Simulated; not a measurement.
**Run report: GeHSe2, single-point calculation (part 1 of 2)**

- system: GeHSe2 (slab, 4 atoms in the cell)
- method: DFT PBE+D3(BJ), scalar-relativistic, plane waves, PAW, PAW set soft_1, spin-polarised

Figures and captions count atoms from 1; the log counts them from 0 in places.

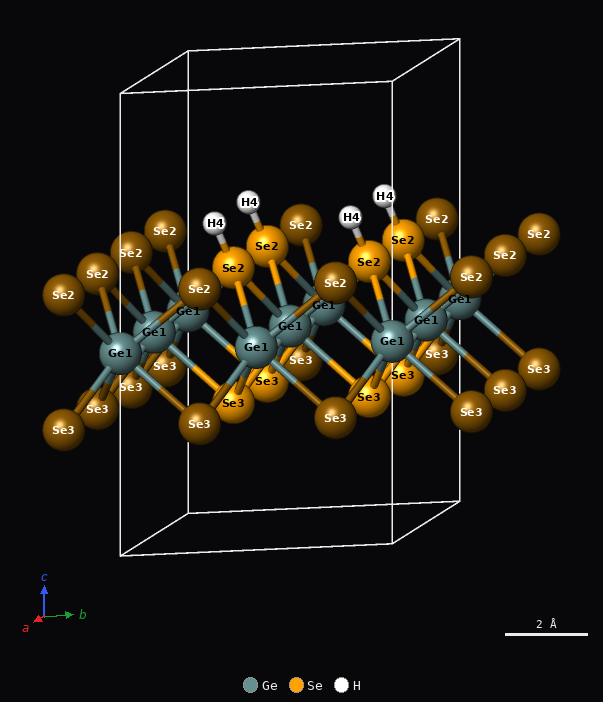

Fig. 1: The structure as given in the input (ball-and-stick view of the 2 × 2 repeat of the cell, with the vacuum cut short, seen slightly off an axis; neighbours outside the cell are drawn fainter; atoms are numbered from 1 in the order of the input). An atom can appear more than once, as a periodic image.

## Results in brief

| quantity | value |
| --- | --- |
| outcome | converged |
| electrons treated | 47 |
| free energy | −15248.6529 eV |
| work function, top face | 3.71 eV |
| work function, bottom face | 5.20 eV |
| Fermi energy | −0.172 eV |
| gap on the k-point mesh | none (metallic) |
| net moment of the cell | 0.00 μB |
| integrated absolute moment | 0.00 μB |
| work function (upper face) | 3.71 eV |
| largest force (length of the vector) | 3.592 eV/Å |
| hardware | 1 thread of Arm Neoverse V2, 24 GiB of memory available, shared host |
| wall time | 53 s |
| peak memory | 0.54 GiB |

## Remarks

The program warns: some starting moments were not kept; the exchange-correlation potential is rough where the density is thin.

## Input file
```yaml
crystal:
  lattice:
    - [3.4909736799, 0.0, 0.0]
    - [-1.7454868399, 3.0232718907, 0.0]
    - [0.0, 0.0, 20.3695043831]
  atoms:
    - { symbol: Ge, position: [0.0, 0.0, 0.2790815174] }
    - { symbol: Se, position: [0.3333333333, 0.6666666667, 0.3617910502] }
    - { symbol: Se, position: [0.3333333333, 0.6666666667, 0.1963719845] }
    - { symbol: H, position: [0.4444444444, 0.5555555556, 0.4197207857], spin: 1.0 }
basis:
  ecutwfc: 420
kpoints:
  mp_grid: { grid: [9, 9, 1] }
hamiltonian:
  xc: pbe
  pseudopotentials: { kind: paw, paw: { folder: soft_1 } }
  dispersion: d3bj
scf:
  occupations: { method: gaussian, width: 0.1 }
output:
  forces: true
  eigenvalues: true
  populations: true
  write_density: true
  write_potential: true
  elf: true
  volumetric_format: npy
magnetization:
  spin_polarized: true
efield:
  axis: 3
  dipole_correction: true
  ramp_width: 0.04
```

Command:
```bash
dft run input.yaml --threads 1 --pin off --max-ram 3072MiB --backend cpu --events-out ev --progress --plain --runs-dir out
```

## Log
```
Engine: dft, aarch64-unknown-linux-gnu
Pseudopotentials: kind: paw
Pseudopotential: Ge, paw, valence charge 14, recommended cutoff 420 eV (normal), [file]
Pseudopotential: Se, paw, valence charge 16, recommended cutoff 420 eV (normal), [file]
Pseudopotential: H, paw, valence charge 1, recommended cutoff 420 eV (normal), [file]
Functional definition: PBE
  parameter kappa = 0.804
  parameter beta = 0.06672455060314922
  exchange = pbe_x(kappa = kappa, mu = beta*pi^2/3)
  correlation = pbe_c(beta = beta)
Crystal: 4 atoms, lattice volume = 214.983 Å³
Basis set: ecut = 420 eV, 4167 PW (Γ), exchange–correlation on 48×48×288 points (8 copies of the dense FFT grid, shifted against one another)
Bands: 29, of which v1, the nominal top of the filled ones, is band 24 counted from 1 (23 counted from 0)
Symmetry: 2 space group operations
k-points: 25 of 81 (time reversal used)
Non-local potential: Ge, projectors of the file, l = 0: 2, l = 1: 2, l = 2: 3, l = 3: 1
Non-local potential: Se, projectors of the file, l = 0: 2, l = 1: 2, l = 2: 3, l = 3: 1
Non-local potential: H, projectors of the file, l = 0: 2, l = 1: 1
PAW form: soft (Blöchl's): semilocal exchange-correlation on the pseudo side does not see the compensation charge
PAW one-centre angular grid: Ge, 590 points (default); XC on 64 Gauss nodes
PAW one-centre angular grid: Se, 590 points (default); XC on 64 Gauss nodes
PAW one-centre angular grid: H, 110 points (default); XC on 64 Gauss nodes
Initial density: superposition of atomic densities (neutral atoms: chi_scale 0, normalization atom)
Starting moments: Σ|m| = 1 μB on 1 of 4 sites
Initial wavefunctions: pseudopotential atomic-orbital guess
Functional: x = pbe(κ = 0.804, μ = 0.2195149727645171), c = pbe(β = 0.06672455060314922)
iter 1 solved again at ethr=2.47e-3 eV; its pass at ethr=3.10e-3 eV (dr2=1.16e0 eV) is discarded
SCF iter   1: F=—  HF=-15248.220457 eV  |F-HF|=—  |Δ(HF+E_count)|=         —  Δρ=1.82e-2 (↑1.19e-2 ↓1.82e-2)  dr2=1.15e0  dr2_m=2.53e-1  M=0.045 μB ∫|m|=0.303 μB  β_m=0.30  ethr=2.47e-3  p=-0.000 e·Å  D=-9.22e-7 V/Å  ΔV_dip=0.00 eV  dr2_dipole=1.23e-1  V_vac-E_F(+/−)=5.84/5.84 eV  ⟨swp⟩=1.0  Hψ=8852  notcnv=0
efield: sawtooth ramp at fractional position 0.7880 (placed from the atoms, in the widest stretch of the axis that holds none; the zero of the levels goes with the place), width 0.0400; the density the first Hamiltonian is built on has a dipole p = -0.000 e·Å; the dipole correction subtracts the counter field D = -9.22e-7 V/Å, which shifts the + side's vacuum level by +0.00 eV against the − side's; the planar-averaged density in the ramp window peaks in size at 7.2e-6 e/Å³
preconditioner: auto → LDOS  [metal: Δε(μ)=0.022 eV  Ē_g=10.531 eV  σ=0.100 eV  W_gap=0.12  n_scr=30 (ndim 8)  ℏωp=10.4 eV  f_vac=0.641  D(μ)=1.02/eV (n_scr^D=6)]
spin=Collinear: LDOS preconditioning applied to the charge; magnetization (m = ρ↑ − ρ↓) channel mixes plain (no charge-response kernel on spin).
SCF iter   2: F=—  HF=-15248.404427 eV  |F-HF|=—  |Δ(HF+E_count)|=   1.84e-1  Δρ=1.45e-2 (↑8.32e-3 ↓1.45e-2)  dr2=4.87e-1  dr2_m=1.62e-1  M=0.038 μB ∫|m|=0.224 μB  β_m=0.30  ethr=2.45e-3  p=0.042 e·Å  D=3.50e-2 V/Å  ΔV_dip=-0.71 eV  dr2_dipole=3.23e-2  V_vac-E_F(+/−)=4.93/5.64 eV  ⟨swp⟩=3.2  Hψ=2377  notcnv=0  defer=8  κ⁻¹=1.0e0(r=1)
SCF iter   3: F=—  HF=-15248.468811 eV  |F-HF|=—  |Δ(HF+E_count)|=   6.44e-2  Δρ=8.58e-3 (↑6.15e-3 ↓8.58e-3)  dr2=2.69e-2  dr2_m=9.99e-2  M=0.042 μB ∫|m|=0.170 μB  β_m=0.30  ethr=1.04e-3  p=0.088 e·Å  D=7.41e-2 V/Å  ΔV_dip=-1.51 eV  dr2_dipole=1.05e-4  V_vac-E_F(+/−)=3.81/5.32 eV  ⟨swp⟩=3.6  Hψ=2900  notcnv=0  defer=44  κ⁻¹=4.8e-2(r=2)
SCF iter   4: F=—  HF=-15248.547307 eV  |F-HF|=—  |Δ(HF+E_count)|=   7.85e-2  Δρ=5.94e-3 (↑5.18e-3 ↓5.94e-3)  dr2=3.50e-3  dr2_m=5.98e-2  M=0.032 μB ∫|m|=0.133 μB  β_m=0.30  ethr=5.73e-5  p=0.093 e·Å  D=7.80e-2 V/Å  ΔV_dip=-1.59 eV  dr2_dipole=1.47e-4  V_vac-E_F(+/−)=3.66/5.24 eV  ⟨swp⟩=2.0  Hψ=2070  notcnv=0  defer=56  κ⁻¹=2.0e-3(r=3)
SCF iter   5: F=—  HF=-15248.592502 eV  |F-HF|=—  |Δ(HF+E_count)|=   4.52e-2  Δρ=4.31e-3 (↑4.19e-3 ↓4.31e-3)  dr2=2.41e-4  dr2_m=3.54e-2  M=0.023 μB ∫|m|=0.105 μB  β_m=0.30  ethr=7.44e-6  p=0.089 e·Å  D=7.46e-2 V/Å  ΔV_dip=-1.52 eV  dr2_dipole=2.65e-10  V_vac-E_F(+/−)=3.69/5.21 eV  ⟨swp⟩=2.5  Hψ=2358  notcnv=0  defer=56  κ⁻¹=2.6e-4(r=4)
SCF iter   6: F=—  HF=-15248.617531 eV  |F-HF|=—  |Δ(HF+E_count)|=   2.50e-2  Δρ=3.29e-3 (↑3.24e-3 ↓3.29e-3)  dr2=7.06e-5  dr2_m=2.09e-2  M=0.017 μB ∫|m|=0.083 μB  β_m=0.30  ethr=5.13e-7  p=0.089 e·Å  D=7.47e-2 V/Å  ΔV_dip=-1.52 eV  dr2_dipole=7.52e-6  V_vac-E_F(+/−)=3.68/5.20 eV  ⟨swp⟩=3.0  Hψ=2872  notcnv=0  defer=56  κ⁻¹=1.9e-5(r=5)
SCF iter   7: F=—  HF=-15248.632062 eV  |F-HF|=—  |Δ(HF+E_count)|=   1.45e-2  Δρ=2.54e-3 (↑2.47e-3 ↓2.54e-3)  dr2=1.74e-5  dr2_m=1.24e-2  M=0.013 μB ∫|m|=0.066 μB  β_m=0.33  ethr=1.50e-7  p=0.087 e·Å  D=7.36e-2 V/Å  ΔV_dip=-1.50 eV  dr2_dipole=4.55e-7  V_vac-E_F(+/−)=3.70/5.20 eV  ⟨swp⟩=3.0  Hψ=2751  notcnv=0  defer=56
Mixer restart at iter 7: flushing history
spin-set hold released at iteration 7 (site moments contracting): the magnetisation degrees of freedom join the quasi-Newton model from the next iteration; the mixer history was flushed
SCF iter   8: F=—  HF=-15248.641246 eV  |F-HF|=—  |Δ(HF+E_count)|=   9.18e-3  Δρ=1.91e-3 (↑1.83e-3 ↓1.91e-3)  dr2=1.71e-5  dr2_m=6.88e-3  M=0.009 μB ∫|m|=0.052 μB  β_m=0.65  ethr=3.70e-8  p=0.087 e·Å  D=7.36e-2 V/Å  ΔV_dip=-1.50 eV  dr2_dipole=2.13e-7  V_vac-E_F(+/−)=3.70/5.20 eV  ⟨swp⟩=3.5  Hψ=3040  notcnv=0  defer=56
density mixer auto → msr1: a metal under ldos (density of states about μ 0.82 of a free-electron gas's, 30 screened modes)
SCF iter   9: F=—  HF=-15248.652864 eV  |F-HF|=—  |Δ(HF+E_count)|=   1.16e-2  Δρ=1.57e-4 (↑1.57e-4 ↓1.31e-4)  dr2=1.78e-5  dr2_m=3.99e-5  M=-0.000 μB ∫|m|=0.005 μB  β_m=0.81  ethr=3.63e-8  p=0.087 e·Å  D=7.29e-2 V/Å  ΔV_dip=-1.49 eV  dr2_dipole=2.95e-6  V_vac-E_F(+/−)=3.71/5.20 eV  ⟨swp⟩=5.8  Hψ=3897  notcnv=0  defer=56
SCF iter  10: F=—  HF=-15248.652928 eV  |F-HF|=—  |Δ(HF+E_count)|=   6.44e-5  Δρ=5.59e-5 (↑4.67e-5 ↓5.59e-5)  dr2=6.62e-6  dr2_m=4.76e-6  M=-0.000 μB ∫|m|=0.002 μB  β_m=0.90  ethr=3.63e-8  p=0.087 e·Å  D=7.34e-2 V/Å  ΔV_dip=-1.49 eV  dr2_dipole=2.77e-7  V_vac-E_F(+/−)=3.71/5.20 eV  ⟨swp⟩=2.5  Hψ=2500  notcnv=0  defer=56
SCF iter  11: F=—  HF=-15248.652937 eV  |F-HF|=—  |Δ(HF+E_count)|=   8.94e-6  Δρ=1.36e-5 (↑1.27e-5 ↓1.36e-5)  dr2=2.52e-6  dr2_m=1.06e-7  M=0.000 μB ∫|m|=0.000 μB  β_m=0.75  ethr=1.41e-8  p=0.087 e·Å  D=7.33e-2 V/Å  ΔV_dip=-1.49 eV  dr2_dipole=7.09e-8  V_vac-E_F(+/−)=3.71/5.20 eV  ⟨swp⟩=2.5  Hψ=2619  notcnv=0  defer=56
SCF iter  12: F=—  HF=-15248.652937 eV  |F-HF|=—  |Δ(HF+E_count)|=   3.28e-7  Δρ=3.78e-6 (↑2.95e-6 ↓3.78e-6)  dr2=4.50e-8  dr2_m=1.76e-8  M=0.000 μB ∫|m|=0.000 μB  β_m=0.76  ethr=2.13e-10  p=0.087 e·Å  D=7.32e-2 V/Å  ΔV_dip=-1.49 eV  dr2_dipole=4.30e-11  V_vac-E_F(+/−)=3.71/5.20 eV  ⟨swp⟩=16.1  Hψ=11821  notcnv=0
SCF iter  13: F=—  HF=-15248.652937 eV  |F-HF|=—  |Δ(HF+E_count)|=   5.46e-8  Δρ=1.14e-6 (↑1.05e-6 ↓1.14e-6)  dr2=3.63e-9  dr2_m=1.75e-9  M=0.000 μB ∫|m|=0.000 μB  β_m=0.72  ethr=9.57e-11  p=0.087 e·Å  D=7.32e-2 V/Å  ΔV_dip=-1.49 eV  dr2_dipole=3.55e-10  V_vac-E_F(+/−)=3.71/5.20 eV  ⟨swp⟩=11.4  Hψ=9337  notcnv=0
SCF iter  14: F=—  HF=-15248.652937 eV  |F-HF|=—  |Δ(HF+E_count)|=   4.41e-9  Δρ=4.74e-7 (↑4.67e-7 ↓4.74e-7)  dr2=7.18e-11  dr2_m=4.15e-10  M=0.000 μB ∫|m|=0.000 μB  β_m=0.80  ethr=7.73e-12  p=0.087 e·Å  D=7.32e-2 V/Å  ΔV_dip=-1.49 eV  dr2_dipole=1.77e-14  V_vac-E_F(+/−)=3.71/5.20 eV  ⟨swp⟩=9.1  Hψ=8151  notcnv=0
SCF iter  15: F=-15248.652937 eV  HF=-15248.652937 eV  |F-HF|=2.00e-11  |Δ(HF+E_count)|=   2.02e-9  Δρ=1.35e-7 (↑1.32e-7 ↓1.35e-7)  dr2=6.15e-11  dr2_m=2.86e-11  M=-0.000 μB ∫|m|=0.000 μB  ethr=1.00e-12  p=0.087 e·Å  D=7.32e-2 V/Å  ΔV_dip=-1.49 eV  dr2_dipole=6.76e-12  V_vac-E_F(+/−)=3.71/5.20 eV  ⟨swp⟩=8.4  Hψ=7600  notcnv=0
SCF 1 converged in 15 iterations: F = -15248.652937 eV  dr2 = 6.15e-11
  greatest PAW one-centre occupation: 1.000 electrons in one spin orbital (limit 2), on the Se atom at site 1 (counted from 0), in its partial waves of l = 2
```

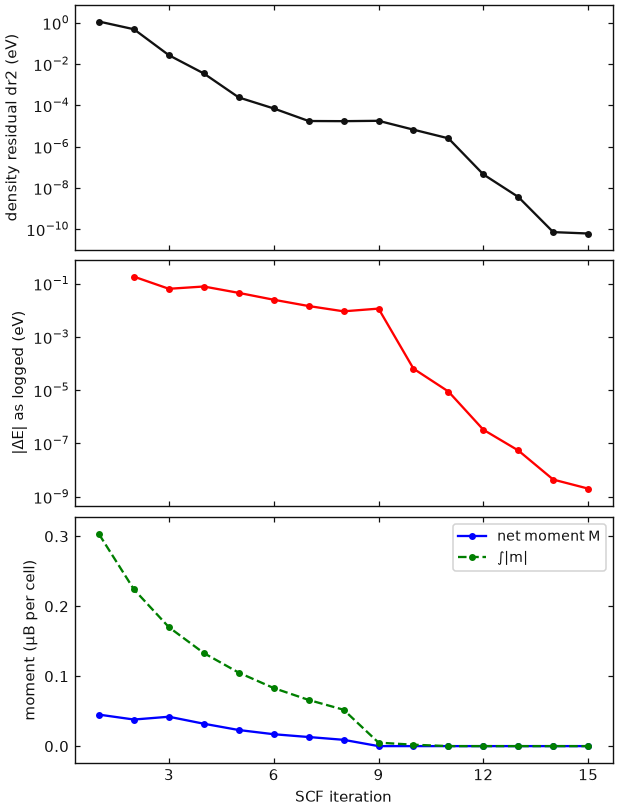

Fig. 2: Convergence of the self-consistent field: density residual dr2, size of the energy change and magnetic moment against the SCF iteration. The residual falls almost steadily, with no more than small rises. The net moment stays at 0.0 μB per cell, and ∫|m| falls to zero.
